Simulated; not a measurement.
# From PBE to G0W0: MgI2/MgI2 (1T bilayer)

How far does one-shot GW move the PBE gap of MgI2/MgI2 (1T bilayer)?

Main program and level: unnamed code; PBE, then G0W0 on it, plane waves, PAW.

## 1. Starting point

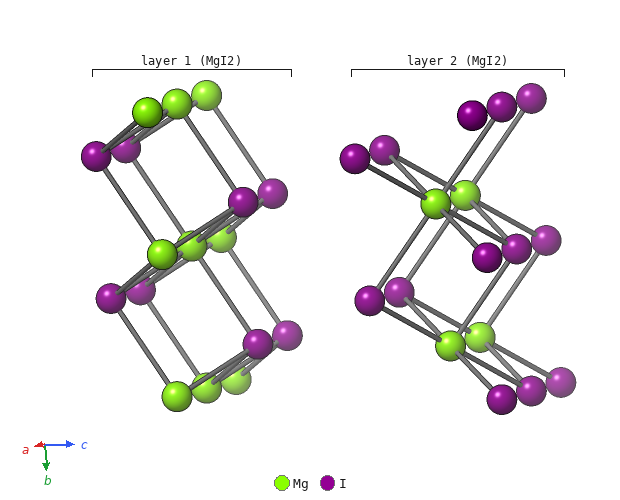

Start, viewed from the side, with the c axis across the page; magnesium green, iodine purple. 2×2×1 cells are drawn. Bonds to atoms that aren't drawn are left out. Some periodic images of atoms are drawn too.

The cell holds 6 atoms: 2 Mg and 4 I. Its edges and angles: a = 4.210 Å, b = 4.210 Å, c = 47.000 Å, α = 90.0°, β = 90.0°, γ = 120.0°. It derives from I2Mg1. Regions: layer 1 (MgI2), 3 atoms (1 Mg and 2 I); layer 2 (MgI2), 3 atoms (1 Mg and 2 I). Vacuum lies along c.

The start is a generated structure, not a measured one. At the settings of the band run the largest force is still 0.10 eV/Å. Spin-orbit coupling is left out unless a step names it. The default PAW set here is soft_2. Its files were made with PBE. The Coulomb interaction is cut off across the vacuum.

## 2. Relaxation

A relaxation at this level of theory: leftover forces would pass straight into the levels.

This step: DFT, PBE-D3(BJ), plane waves, PAW.

File input.yaml:

```yaml
crystal:
  lattice:
    - [4.21, 0.0, 0.0]
    - [-2.105, 3.6459669499, 0.0]
    - [0.0, 0.0, 47.0]
  atoms:
    - { symbol: Mg, position: [0.0, 0.0, 0.4304255319] }
    - { symbol: I, position: [0.3333333333, 0.6666666667, 0.4659574468] }
    - { symbol: I, position: [0.6666666667, 0.3333333333, 0.3948936171] }
    - { symbol: Mg, position: [0.3333333333, 0.6666666667, 0.5695744681] }
    - { symbol: I, position: [0.0, 0.0, 0.6051063829] }
    - { symbol: I, position: [0.6666666667, 0.3333333333, 0.5340425532] }
  periodic: [true, true, false]
kpoints:
  mp_grid: { grid: [6, 6, 1] }
hamiltonian:
  xc: pbe
  dispersion: d3bj
scf:
  occupations: { method: fermi_dirac, width: 0.02 }
relax:
  f_tol: 0.01
  max_steps: 100
  cell: {}
```

Command:

```sh
$ dft run input.yaml --threads 4 --pin off --max-ram 17510MiB --backend cpu --events-out ev --progress --plain --runs-dir out
```

Numbers of over 12 decimals in the logs are rounded to 6 here.

Log:

```text
Engine: dft, aarch64-unknown-linux-gnu
Pseudopotentials: kind: paw
Pseudopotential: Mg, paw, valence charge 10, recommended cutoff 420 eV (normal), Mg.paw
Pseudopotential: I, paw, valence charge 17, recommended cutoff 420 eV (normal), I.paw
Functional definition: PBE
  parameter kappa = 0.804
  parameter beta = 0.066725
  exchange = pbe_x(kappa = kappa, mu = beta*pi^2/3)
  correlation = pbe_c(beta = beta)
Crystal: 6 atoms, lattice volume = 721.427 Å³
Basis set: ecut = 420 eV, 13939 PW (Γ), exchange–correlation on 60×60×640 points (8 copies of the dense FFT grid, shifted against one another)
Bands: 53, of which v1, the nominal top of the filled ones, is band 44 counted from 1 (43 counted from 0)
Symmetry: 6 space group operations
Space group: P3m1 (ITA 156), of the structure as read, at distance tolerance 9.0e-5 Å
k-points: 7 of 36 (time reversal used)
Non-local potential: Mg, projectors of the file, l = 0: 3, l = 1: 2, l = 2: 1
Non-local potential: I, projectors of the file, l = 0: 2, l = 1: 2, l = 2: 2, l = 3: 2
PAW form: soft (Blöchl's): semilocal exchange-correlation on the pseudo side does not see the compensation charge
PAW one-centre angular grid: Mg, 110 points (default); XC on 64 Gauss nodes
PAW one-centre angular grid: I, 590 points (default); XC on 64 Gauss nodes
Initial density: superposition of atomic densities (neutral atoms: chi_scale 0, normalization atom), corrected by the library's trained network
Initial wavefunctions: pseudopotential atomic-orbital guess
Functional: x = pbe(κ = 0.804, μ = 0.219515), c = pbe(β = 0.066725)
SCF iter   1: F=—  HF=-33907.162968 eV  |F-HF|=—  |Δ(HF+E_count)|=         —  Δρ=4.80e-4  dr2=6.89e-3  ethr=1.77e-3  ⟨swp⟩=22.6  Hψ=2599  notcnv=0  defer=2
preconditioner: auto → Resta (q_TF=auto, 1.921 Å⁻¹)  ε∞=1.6  [insulator: Δε(μ)=3.532 eV  Ē_g=9.864 eV  σ=0.020 eV  W_gap=1.00  n_scr=106 (ndim 8)  ℏωp=7.8 eV  f_vac=0.710  D(μ)=0.00/eV (n_scr^D=0)  ε∞_Penn≈1.6  vacuum switching on, ρ_ref=7.1e-3 e/Å³]
SCF iter   2: F=—  HF=-33907.159192 eV  |F-HF|=—  |Δ(HF+E_count)|=   3.78e-3  Δρ=3.06e-4  dr2=2.05e-3  ethr=7.83e-6  ⟨swp⟩=4.7  Hψ=978  notcnv=0  defer=25
SCF iter   3: F=—  HF=-33907.159099 eV  |F-HF|=—  |Δ(HF+E_count)|=   9.38e-5  Δρ=1.52e-4  dr2=2.76e-4  ethr=2.33e-6  ⟨swp⟩=2.7  Hψ=493  notcnv=0  defer=25
SCF iter   4: F=—  HF=-33907.159314 eV  |F-HF|=—  |Δ(HF+E_count)|=   2.15e-4  Δρ=5.66e-5  dr2=3.26e-5  ethr=3.14e-7  ⟨swp⟩=3.3  Hψ=578  notcnv=0  defer=25
SCF iter   5: F=—  HF=-33907.159177 eV  |F-HF|=—  |Δ(HF+E_count)|=   1.36e-4  Δρ=1.78e-5  dr2=2.56e-6  ethr=3.70e-8  ⟨swp⟩=2.9  Hψ=544  notcnv=0  defer=25
SCF iter   6: F=—  HF=-33907.159182 eV  |F-HF|=—  |Δ(HF+E_count)|=   4.14e-6  Δρ=6.06e-6  dr2=9.23e-7  ethr=2.91e-9  ⟨swp⟩=2.9  Hψ=631  notcnv=0  defer=25
SCF iter   7: F=—  HF=-33907.159182 eV  |F-HF|=—  |Δ(HF+E_count)|=   2.38e-8  Δρ=2.68e-6  dr2=1.05e-7  ethr=1.05e-9  ⟨swp⟩=3.3  Hψ=546  notcnv=0  defer=25
SCF iter   8: F=-33907.159182 eV  HF=-33907.159182 eV  |F-HF|=1.14e-7  |Δ(HF+E_count)|=   1.05e-7  Δρ=1.03e-6  dr2=6.41e-9  ethr=1.14e-10  ⟨swp⟩=6.4  Hψ=1285  notcnv=0
SCF 1 converged in 8 iterations: F = -33907.159182 eV  dr2 = 6.41e-9
  greatest PAW one-centre occupation: 1.000 electrons in one spin orbital (limit 2), on the Mg atom at site 3 (counted from 0), in its partial waves of l = 0
relax step   1: F+E_penalty+E_count = -33907.15918183 eV  Δ(F+E_penalty+E_count) = +0.000e0 eV  max|allowed force component| = 2.251e-1 eV/Å  Δτ_max = 0.0000 Å  P = -1.632 N/m  Ω = 721.427 Å³  fix = [c, alpha, beta]  reactions: c -0.000 N/m  (8 SCF iters, dr2 threshold 1.00e-7 eV, accepted)
[...]
relax step   2: F+E_penalty+E_count = -33907.18720802 eV  Δ(F+E_penalty+E_count) = -2.803e-2 eV  max|allowed force component| = 1.762e-1 eV/Å  Δτ_max = 0.1927 Å  P = -0.591 N/m  Ω = 711.602 Å³  energy of the carried Pulay correction = +2.362e-4 eV  fix = [c, alpha, beta]  reactions: c -0.000 N/m  (7 SCF iters, dr2 threshold 6.00e-7 eV, accepted)
[...]
relax step   3: F+E_penalty+E_count = -33907.19916007 eV  Δ(F+E_penalty+E_count) = -1.195e-2 eV  max|allowed force component| = 7.457e-2 eV/Å  Δτ_max = 0.0304 Å  P = -0.582 N/m  Ω = 706.940 Å³  energy of the carried Pulay correction = +3.494e-4 eV  fix = [c, alpha, beta]  reactions: c -0.000 N/m  (5 SCF iters, dr2 threshold 6.00e-7 eV, accepted)
[...]
relax step   4: F+E_penalty+E_count = -33907.20681064 eV  Δ(F+E_penalty+E_count) = -7.651e-3 eV  max|allowed force component| = 1.661e-2 eV/Å  Δτ_max = 0.0259 Å  P = -0.121 N/m  Ω = 695.588 Å³  energy of the carried Pulay correction = +6.282e-4 eV  fix = [c, alpha, beta]  reactions: c -0.000 N/m  (6 SCF iters, dr2 threshold 3.48e-7 eV, accepted)
[...]
relax step   5: F+E_penalty+E_count = -33907.20711952 eV  Δ(F+E_penalty+E_count) = -3.089e-4 eV  max|allowed force component| = 6.391e-3 eV/Å  Δτ_max = 0.0107 Å  P = +0.023 N/m  Ω = 693.854 Å³  energy of the carried Pulay correction = +6.712e-4 eV  fix = [c, alpha, beta]  reactions: c +0.000 N/m  (6 SCF iters, dr2 threshold 1.73e-8 eV, accepted)
[...]
relax step   6: F+E_penalty+E_count = -33907.20642186 eV  Δ(F+E_penalty+E_count) = +6.977e-4 eV  max|allowed force component| = 6.385e-3 eV/Å  Δτ_max = 0.0000 Å  P = +0.024 N/m  Ω = 693.854 Å³  fix = [c, alpha, beta]  reactions: c +0.000 N/m  stress off target by 2.43e-2 N/m on what of the cell is left free  SCF on the basis re-selected at this cell (its energy is not comparable with the rows above)  (6 SCF iters)
basis re-selected at this cell: Δ(F+E_penalty+E_count) = +6.977e-4 eV, ΔP = +0.001 N/m vs the last step (what re-selecting the basis moved, of the pressure what is left beyond the Pulay correction that the steps carried, after the strain that the cell walked since its last selection, with what the two solves' SCF thresholds leave and, on support functions, any second-order correction that the steps lacked; it is no m [...]
SCF converged after 6 iterations
Free energy (F): -33907.206422 eV
Harris-Foulkes:  -33907.206422 eV  (|F-HF|=5.82e-11)
Internal energy: -33907.206422 eV  (E = F + TS)
E sigma→0 (E₀):  -33907.206422 eV
Fermi energy:    -4.557179 eV
--- Per-component energies (eV) ---
  E_band       = -3232.826618
  E_kinetic    = 908.168501
  E_local      = -363535.712761  (includes V_loc(G=0)·N_el)
  E_nonlocal   = -171.205539
  E_hartree    = 180941.571326
  E_xc         = -570.587605
  E_vxc        = -589.711920  (∫ρ·V_xc dr)
  E_paw        = -19852.594351  (= ΣΔE_a)
  E_vpaw       = -1727.507871  (= ΣTr[D̂ρ^β])
  E_aug_tail   = -0.000062  (compensation charges beyond the density's cutoff)
  E_ewald      = 168374.794859
  E_disp       = -1.640790  (pairwise vdW)
  E_smearing   = -0.000000  (= −TS)
  E_closure    = 0.000000  (closes the sum)
  Σ components = -33907.206422   (vs F -33907.206422, Δ=0.00e0)
--- Forces (eV/Å), atoms counted from 1 ---
  atom   1  Mg     0.00000000     0.00000000     0.00033995
  atom   2  I      0.00000000     0.00000000     0.00316073
  atom   3  I      0.00000000    -0.00000000    -0.00638523
  atom   4  Mg     0.00000000    -0.00000000    -0.00008436
  atom   5  I      0.00000000    -0.00000000     0.00630388
  atom   6  I      0.00000000     0.00000000    -0.00333477
  max |Σ_I F_I| component: 2.06e-7 eV/Å
--- 2D stress c σ (N/m, compression-positive) ---
        0.024345       0.000000       0.000000
       -0.000000       0.024345      -0.000000
        0.000000      -0.000000       0.000000
  P = ½ c Tr σ = 0.0243 N/m
--- Relaxed structure (5 steps of the walk, 5 accepted, 1 SCFs on fresh bases) ---
  F+E_penalty+E_count = -33907.20642186 eV   max|allowed force component| = 6.385e-3 eV/Å   (the final SCF, on the basis selected at the relaxed cell)
  cell:  # Å, volume = 693.8537 Å³
    - [4.128761, 0.0, 0]
    - [-2.064380, 3.575612, 0]
    - [0, 0, 47.0]
  atoms:
    - { symbol: Mg, position: [-4.642304550589937e-18, 0, 0.427182] }
    - { symbol: I, position: [0.333333, 0.666667, 0.462853] }
    - { symbol: I, position: [0.666667, 0.333333, 0.391435] }
    - { symbol: Mg, position: [0.333333, 0.666667, 0.572822] }
    - { symbol: I, position: [4.949474812436177e-18, 0, 0.608565] }
    - { symbol: I, position: [0.666667, 0.333333, 0.537144] }
```

The job ended after 34 s (4 threads of Arm Neoverse V1, shared host; peak memory 1.1 GiB; 2.2 min of CPU time).

Relaxation path:

```tsv
step	energy less that of the first step (eV)	largest force component (eV/Å)	volume (Å³)
1	0.0000	0.2251	721.43
2	-0.0280	0.1762	711.60
3	-0.0400	0.0746	706.94
4	-0.0476	0.0166	695.59
5	-0.0479	0.0064	693.85
6*	-0.0472	0.0064	693.85
```

Relaxation steps marked * repeat the geometry before them on a plane-wave basis chosen anew for their cell, so energy and pressure can jump there.

Forces are held to the 6 operations that the run works with; a distortion that breaks them can't arise in this run.

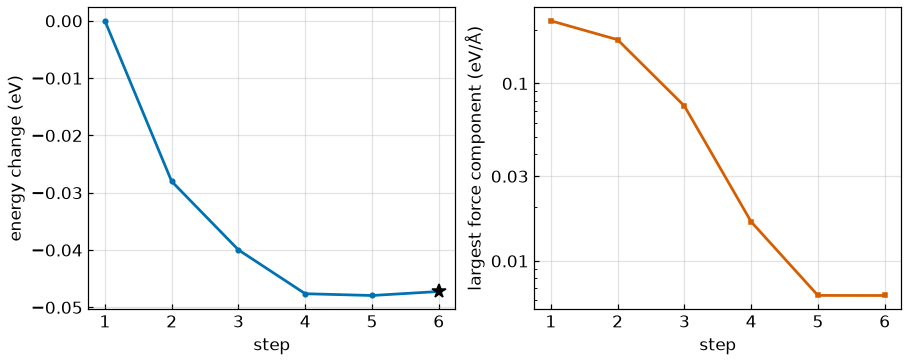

Energy and largest force along the relaxation. Stars mark steps on a basis chosen anew.

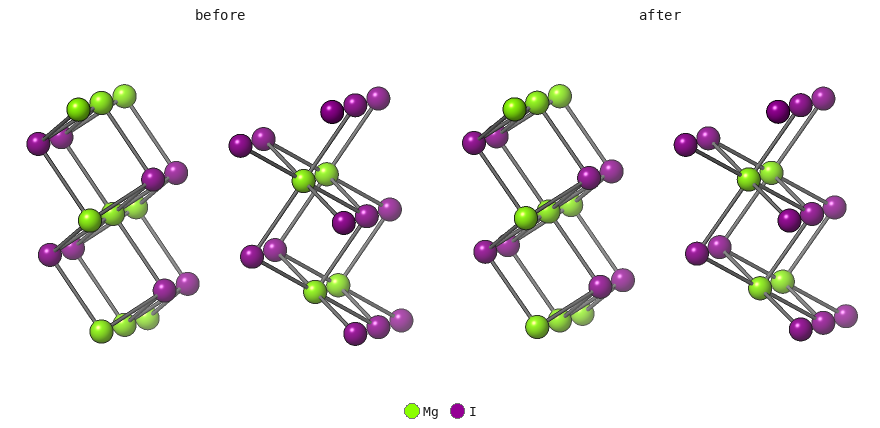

The structure before and after the relaxation, drawn at the same scale. Bonds to atoms that aren't drawn are left out.

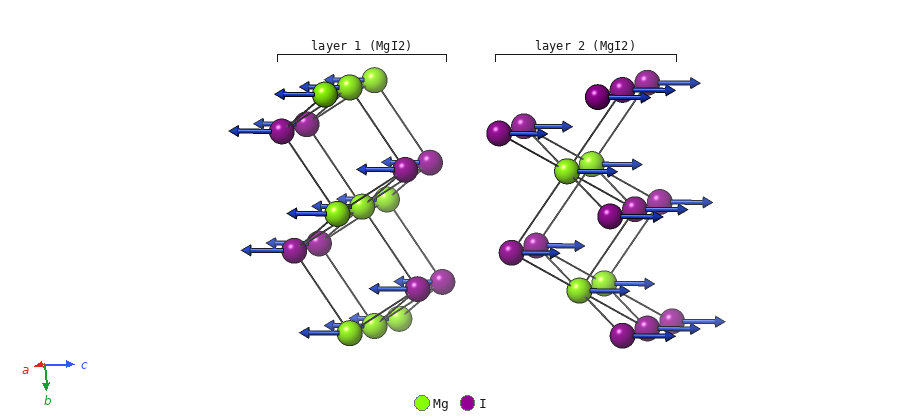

Displacements in the relaxation, exaggerated, measured against the changing cell; the longest in the cell stands for 0.16 Å. Bonds to atoms that aren't drawn are left out. 2×2×1 cells are drawn. Some periodic images of atoms are drawn too.

```tsv
cell as run	before	after	change
a (Å)	4.210	4.129	-1.9 %
b (Å)	4.210	4.129	-1.9 %
```

The atoms that moved most (Å, along periodic axes as changes of fractional coordinates times the final cell, across vacuum about the mean position):

```tsv
atom	dx	dy	dz	length
I3	0.000	0.000	-0.163	0.163
I5	0.000	0.000	0.163	0.163
Mg4	0.000	0.000	0.153	0.153
Mg1	0.000	0.000	-0.152	0.152
I2	0.000	0.000	-0.146	0.146
I6	0.000	0.000	0.146	0.146
```

Final coordinates:

```xyz
6
Lattice="4.1288 0.0000 0.0000 -2.0644 3.5756 0.0000 0.0000 0.0000 47.0000" Properties=species:S:1:pos:R:3
Mg    0.0000    0.0000   20.0775
I     0.0000    2.3837   21.7541
I     2.0644    1.1919   18.3974
Mg    0.0000    2.3837   26.9226
I     0.0000    0.0000   28.6025
I     2.0644    1.1919   25.2458
```

## 3. Bands along the symmetry lines

The cheap functional maps the bands first; the places of the edges decide which points the dearer methods must see.

This step: DFT, PBE, plane waves, PAW.

The cell differs from the one that the last finished run ended in (c 47.000 → 43.600 Å).

File input.yaml:

```yaml
crystal:
  lattice:
    - [4.1287607801, 0.0, 0.0]
    - [-2.06438039, 3.5756117217, 0.0]
    - [0.0, 0.0, 43.6]
  atoms:
    - { symbol: Mg, position: [0.0, 0.0, 0.4215036239] }
    - { symbol: I, position: [0.3333333333, 0.6666666667, 0.4599560001] }
    - { symbol: I, position: [0.6666666667, 0.3333333333, 0.3829690009] }
    - { symbol: Mg, position: [0.3333333333, 0.6666666667, 0.5785012685] }
    - { symbol: I, position: [0.0, 0.0, 0.6170309991] }
    - { symbol: I, position: [0.6666666667, 0.3333333333, 0.540040629] }
  periodic: [true, true, false]
kpoints:
  mp_grid: { grid: [6, 6, 1] }
  band_path:
    path:
      - [0, 0, 0]
      - [0.5, 0, 0]
      - [0.3333333333333, 0.3333333333333, 0]
      - [0, 0, 0]
    npoints: 10
hamiltonian:
  xc: pbe
scf:
  occupations: { method: fermi_dirac, width: 0.02 }
  n_extra_bands: 6
output:
  eigenvalues: true
  forces: true
  stress: true
  write_density: true
  write_potential: true
  elf: true
  volumetric_format: npy
```

Log:

```text
[...]
Crystal: 6 atoms, lattice volume = 643.660 Å³
Basis set: ecut = 420 eV, 12409 PW (Γ), exchange–correlation on 60×60×600 points (8 copies of the dense FFT grid, shifted against one another)
Bands: 50, of which v1, the nominal top of the filled ones, is band 44 counted from 1 (43 counted from 0)
Symmetry: 6 space group operations
[...]
k-points: 7 of 36 (time reversal used)
[...]
SCF iter   1: F=—  HF=-33905.568697 eV  |F-HF|=—  |Δ(HF+E_count)|=         —  Δρ=5.10e-4  dr2=5.08e-3  ethr=1.77e-3  ⟨swp⟩=23.9  Hψ=2459  notcnv=0
[...]
SCF iter   7: F=-33905.565627 eV  HF=-33905.565626 eV  |F-HF|=1.91e-7  |Δ(HF+E_count)|=   1.52e-7  Δρ=2.11e-6  dr2=6.64e-8  ethr=1.14e-10  ⟨swp⟩=27.4  Hψ=3428  notcnv=0
SCF 1 converged in 7 iterations: F = -33905.565627 eV  dr2 = 6.64e-8
[...]
NSCF: frozen V_eff on 31 k-points
WARN: The input density's exchange-correlation potential varies sharply where the density is thin. Do not read a vacuum level from v_tot or v_xc, or from such a field of the output density. On a cell that repeats whose density bears no net charge and no dipole along the vacuum's axis use v_es (v_loc + v_h of the components); under efield.dipole_correction with no amplitude use v_es + v_field, which holds any external [...]
SCF converged after 7 iterations
Free energy (F): -33905.565627 eV
[...]
Internal energy: -33905.565627 eV  (E = F + TS)
E sigma→0 (E₀):  -33905.565627 eV
Fermi energy:    -4.556979 eV
[...]
--- Forces (eV/Å), atoms counted from 1 ---
  atom   1  Mg     0.00000000     0.00000000    -0.02614364
  atom   2  I     -0.00000000     0.00000000    -0.00669353
  atom   3  I      0.00000000    -0.00000000    -0.10265195
  atom   4  Mg     0.00000000     0.00000000     0.02658077
  atom   5  I      0.00000000     0.00000000     0.10239304
  atom   6  I     -0.00000000     0.00000000     0.00648499
  max |Σ_I F_I| component: 3.03e-5 eV/Å
--- 2D stress c σ (N/m, compression-positive) ---
        1.945622      -0.000000       0.000000
       -0.000000       1.945622       0.000000
        0.000000       0.000000       0.000000
  P = ½ c Tr σ = 1.9456 N/m
--- Band table (eV; the first three rows and the last of 7) ---
  k-point 0: bands = [... 40 lower, -6.3805, -6.3805, -6.3266, -6.3266, -2.3708, -1.8828 (-1.8828°), -1.4303 (-1.4303°), -1.3668 (-1.3668°), ... 2 higher]
  k-point 1: bands = [... 40 lower, -6.8930, -6.6035, -6.4892, -6.4053, -1.6279 (-1.6279°), -1.5064 (-1.5064°), -0.8404 (-0.8404°), -0.7248 (-0.7249°), ... 2 higher]
  k-point 2: bands = [... 40 lower, -7.0810, -6.8005, -6.7602, -6.6448, -2.3233, -2.2038, -0.9825, -0.7619, ... 2 higher]
  k-point 6: bands = [... 40 lower, -7.3516, -7.1720, -7.1646, -6.9946, -1.9716, -1.9145, -0.2631, 0.0122, ... 2 higher]
  ° read free of the cell's end (the report's vacuum.weakly_bound_levels)
```

It took 22 s on 4 threads; peak memory 1.4 GiB.

Reading the cycles: dr2 is the Hartree energy of the density residual (eV), the measure of convergence; HF is the Harris–Foulkes estimate of the energy, which meets the free energy F at convergence.

This step gave:

| Quantity | Value |
| --- | --- |
| filled bands | 44 |
| gap | 3.545 eV |
| valence top at | Γ |
| conduction bottom at | M |
| least direct gap | 3.956 eV |
| cell height | 43.60 Å |
| thickness between outer atoms | 10.21 Å |
| ionisation potential (top face) | 6.324 eV |
| electron affinity (top face) | 2.779 eV |

The gap is indirect, with the least direct gap 0.41 eV higher.

The electronic bands at the labelled points (eV, zero at the top of the highest nominally filled band):

```tsv
point	band 41	band 42	band 43	band 44	band 45	band 46	band 47	band 48
Γ	-0.05	-0.05	0.00	0.00	3.96	4.44	4.90	4.96
M	-0.87	-0.66	-0.57	-0.44	3.54	3.69	5.27	5.36
K	-1.03	-0.85	-0.84	-0.67	4.35	4.41	6.06	6.34
Γ	-0.05	-0.05	0.00	0.00	3.96	4.44	4.90	4.96
```

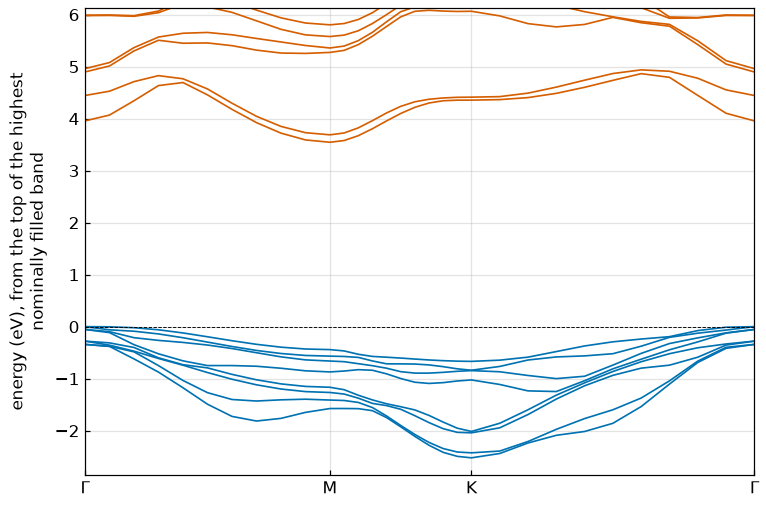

Electronic bands along the path; lines of filled and empty bands in two colours.

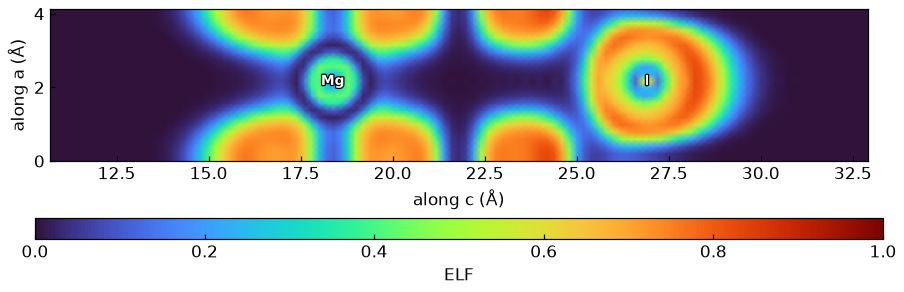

ELF in the ca plane at fractional y = 0.000, with atoms of Mg and I within 0.2 Å of it. It is the smooth field of the valence electrons, not physical close to the nuclei. The map starts off the cell's origin, so that atoms lie inside it. The far vacuum is left out of the map.

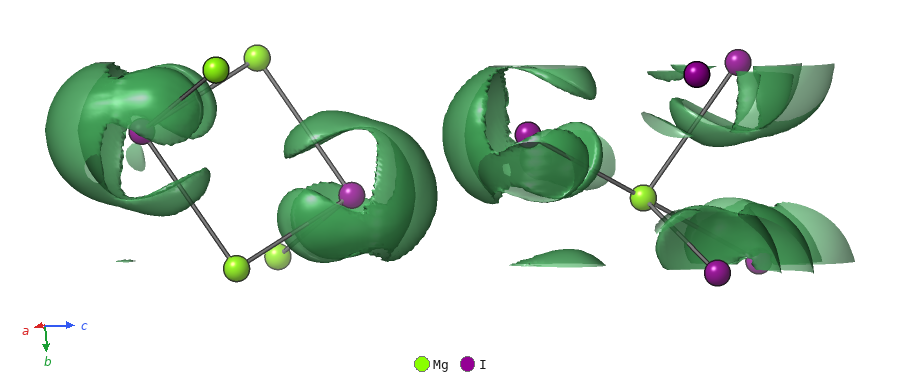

Surface of ELF = 0.75. Bonds to atoms that aren't drawn are left out.

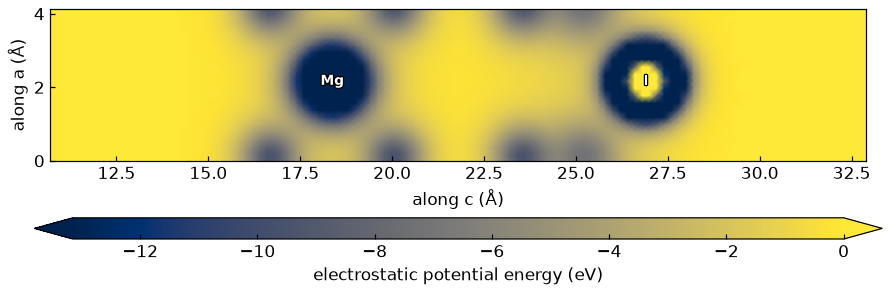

Electrostatic potential energy in the ca plane at fractional y = 0.000, with atoms of Mg and I within 0.2 Å of it. With pseudopotentials it is smooth inside the atoms' cores, unlike the true potential. The map starts off the cell's origin, so that atoms lie inside it. The far vacuum is left out of the map.

[end of part 1 of 2]

[Paths, hosts, dates, memory and timing lines, banners, echoed tables and standing remarks are left out of the program output.]

[Logs are printed without paths, hosts, clocks, repeated set-up lines and the standing remarks that a program may print on its own settings, such as how far it seeks lower states.]

[Runs of the session that timed out or met a known fault of the program may be left out.]

[Cells called generated may have been cut or substituted from an entry of the Crystallography Open Database or the Materials Project.]

[Hosts, paths, dates, database ids (printed as entryN), source tags and the programs' standing remarks are cut or masked in the printed files.]
